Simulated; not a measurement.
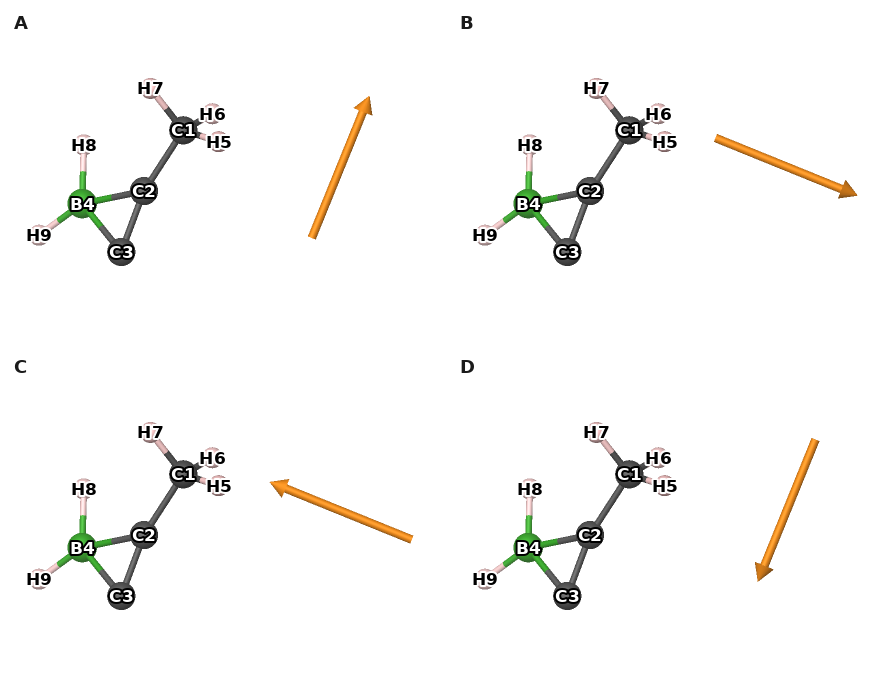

The same molecule four times, each with an arrow. Computed geometry: PBE-D4/def2-SVP optimisation. No frequency run is at hand to confirm it as a minimum. Level of theory: RKS PBE-D4/def2-SVP.

**Which arrow points along the dipole moment, from the negative to the positive end?**

A. The dipole moment is 3.57 D; it points from the side of H9 to the side of H6, H7 (the outermost atoms at the two ends).

Run time: the run behind this (9 atoms in its input) took 29 s of wall time on 2 threads of Arm Neoverse V1. The host was shared, and the program was a development build.
